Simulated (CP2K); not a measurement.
# GFN1-xTB run of [HO2]− (hydroperoxide(1-))

Aim: the energy change on altering one bond length of [HO2]− (hydroperoxide(1-)) at GFN1-xTB, from 2 runs. 

The results are computed with CP2K 2026.2.

5 further runs of the same task are left out: 3 that didn't finish, 2 set aside as unsound or not needed.

**1. The molecule**

The species is [HO2]− (3 atoms), meant as a singlet with charge -1. As SMILES, `[O-]O`. The coordinates come from a PBE0-D4/def2-TZVPD relaxation.

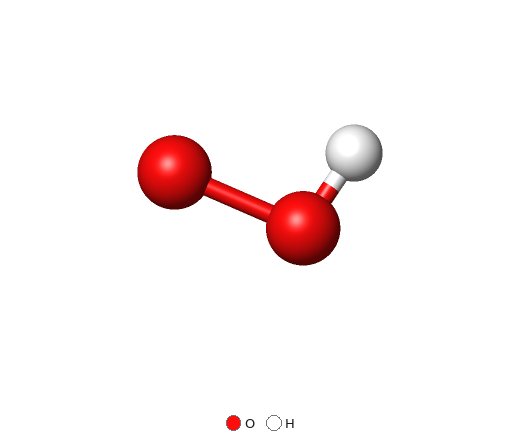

The structure, seen from a chosen angle (oxygen red, hydrogen white).

**2. The energy at GFN1-xTB**

mol.inp reads:

```
&GLOBAL
   PROJECT mol
   RUN_TYPE ENERGY
   PRINT_LEVEL MEDIUM
&END GLOBAL
&FORCE_EVAL
   METHOD Quickstep
   &DFT
      CHARGE -1
      MULTIPLICITY 1
      ! Quickstep
      &QS
         METHOD XTB
         EPS_DEFAULT 1.0E-10
         &XTB
            GFN_TYPE 1
            CHECK_ATOMIC_CHARGES F
         &END XTB
      &END QS
      &POISSON
         PERIODIC NONE
         POISSON_SOLVER ANALYTIC
      &END POISSON
      &SCF
         SCF_GUESS ATOMIC
         EPS_SCF 1.0E-06
         MAX_SCF 150
         ADDED_MOS 2
         &DIAGONALIZATION
            ALGORITHM STANDARD
         &END DIAGONALIZATION
         &MIXING
            METHOD DIRECT_P_MIXING
            ALPHA 0.4
         &END MIXING
         &SMEAR ON
            METHOD FERMI_DIRAC
            ELECTRONIC_TEMPERATURE [K] 300
         &END SMEAR
      &END SCF
      ! extra output
      &PRINT
         &MOMENTS
            PERIODIC F
            REFERENCE COM
            MAX_MOMENT 1
         &END MOMENTS
         &MO ON
            ENERGIES T
            OCCUPATION_NUMBERS T
            NDIGITS 6
            &EACH
               QS_SCF 0
            &END EACH
            ADD_LAST NUMERIC
         &END MO
         &HIRSHFELD OFF
         &END HIRSHFELD
      &END PRINT
   &END DFT
   ! atoms, cell and kinds
   &SUBSYS
      ! vacuum box
      &CELL
         ABC [angstrom] 17 17.6 16.4
         PERIODIC NONE
      &END CELL
      &COORD
         SCALED T
         O    0.47182971   0.54560540   0.49260732
         O    0.47862382   0.46199915   0.48651463
         H    0.52817029   0.45439460   0.51348537
      &END COORD
   &END SUBSYS
&END FORCE_EVAL
```

Command:

```console
$ OMP_NUM_THREADS=1 cp2k.psmp mol.inp > mol.out
```

Output:

```text
CP2K| version string:                                       CP2K version 2026.2
[...]
 GLOBAL| Method name                                                        CP2K
[...]
 GLOBAL| Run type                                                         ENERGY
[...]
                             - Atoms:                                          3
[...]
                             - Spherical basis functions:                     10
[...]
 Number of electrons:                                                         14
[...]
     1 P_Mix/Diag. 0.40E+00    0.0     0.41259068        -9.9364098388 -9.94E+00
[...]
     9 DIIS/Diag.  0.11E-08    0.0     3.0851E-09        -9.9955313978 -1.40E-09
  *** SCF run converged in     9 steps ***
[...]
  Fermi energy:                                                 0.10823270422243
[...]
 TB_DIPOLE| Moment [Debye]          1.27713937      -2.03805110       0.46789150
 TB_DIPOLE| Derivative [a.u.]       0.00000000       0.00000000       0.00000000
[...]
 ENERGY| Total FORCE_EVAL ( QS ) energy [hartree]             -9.995531397781804
[...]
```

It took 1.1 s on 1 thread of Intel Xeon Platinum 8488C (Sapphire Rapids), shared host; peak memory 0.19 GiB.

**3. The distorted shape**

qs.inp reads:

```
&GLOBAL
 PROJECT_NAME qs
 RUN_TYPE ENERGY
 PRINT_LEVEL MEDIUM
&END GLOBAL

&FORCE_EVAL
 METHOD QS
 &DFT
  CHARGE -1
  MULTIPLICITY 1
  &QS
   METHOD XTB
   EPS_DEFAULT 1.0E-10
   &XTB
    GFN_TYPE 1
    CHECK_ATOMIC_CHARGES F
   &END XTB
  &END QS
  &POISSON
   PERIODIC NONE
   POISSON_SOLVER ANALYTIC
  &END POISSON
  &SCF
   SCF_GUESS ATOMIC
   EPS_SCF 1.0E-06
   MAX_SCF 150
   ADDED_MOS 2
   &DIAGONALIZATION
    ALGORITHM STANDARD
   &END DIAGONALIZATION
   &MIXING
    METHOD DIRECT_P_MIXING
    ALPHA 0.4
   &END MIXING
   &SMEAR ON
    METHOD FERMI_DIRAC
    ELECTRONIC_TEMPERATURE [K] 300
   &END SMEAR
  &END SCF
  &PRINT
   &MOMENTS
    PERIODIC F
    REFERENCE COM
    MAX_MOMENT 1
   &END MOMENTS
   &MO ON
    ENERGIES T
    OCCUPATION_NUMBERS T
    NDIGITS 6
    &EACH
     QS_SCF 0
    &END EACH
    ADD_LAST NUMERIC
   &END MO
   &HIRSHFELD OFF
   &END HIRSHFELD
  &END PRINT
 &END DFT
 &SUBSYS
  &CELL
   ABC [angstrom] 17 18 16.4
   PERIODIC NONE
  &END CELL
  &COORD
   SCALED T
   O    0.47081056   0.55685456   0.49443518
   O    0.47964297   0.45058100   0.48651463
   H    0.52918944   0.44314544   0.51348537
  &END COORD
 &END SUBSYS
&END FORCE_EVAL
```

Command:

```console
$ OMP_NUM_THREADS=1 cp2k.psmp -i qs.inp > qs.out 2>&1
```

Output:

```text
CP2K| version string:                                       CP2K version 2026.2
[...]
 GLOBAL| Method name                                                        CP2K
[...]
 GLOBAL| Run type                                                         ENERGY
[...]
                             - Atoms:                                          3
[...]
                             - Spherical basis functions:                     10
[...]
 Number of electrons:                                                         14
[...]
     1 P_Mix/Diag. 0.40E+00    0.0     0.88819432        -9.8639533438 -9.86E+00
[...]
    15 DIIS/Diag.  0.68E-06    0.0     0.00000043        -9.9386137285 -3.61E-10
  *** SCF run converged in    15 steps ***
[...]
  Fermi energy:                                                -0.12315376588559
[...]
 TB_DIPOLE| Moment [Debye]          1.29709630      -1.75602807       0.50988644
 TB_DIPOLE| Derivative [a.u.]       0.00000000       0.00000000       0.00000000
[...]
 ENERGY| Total FORCE_EVAL ( QS ) energy [hartree]             -9.938613728465207
[...]
```

It took 1.2 s on 1 thread of Intel Xeon Platinum 8488C (Sapphire Rapids), shared host; peak memory 0.19 GiB.

**4. Outcome**

Level: GFN1-xTB.

| quantity | value |
| --- | --- |
| first shape: total energy | -9.99553 Eh |
| first shape: HOMO energy | -2.04 eV |
| first shape: LUMO energy | 3.86 eV |
| first shape: HOMO–LUMO gap | 5.90 eV |
| first shape: dispersion energy | -0.52 kJ/mol |
| distorted shape: total energy | -9.93861 Eh |
| distorted shape: HOMO energy | -4.30 eV |
| distorted shape: LUMO energy | -2.45 eV |
| distorted shape: HOMO–LUMO gap | 1.85 eV |
| distorted shape: dispersion energy | -0.60 kJ/mol |
| energy change with the O1–O2 bond stretched from 1.479 to 1.923 Å | 1.549 eV |

What this shows: With the O1–O2 bond stretched from 1.479 to 1.923 Å the energy rises by 1.55 eV (149 kJ/mol). The first shape isn't relaxed at this level, so the change isn't measured from a minimum.
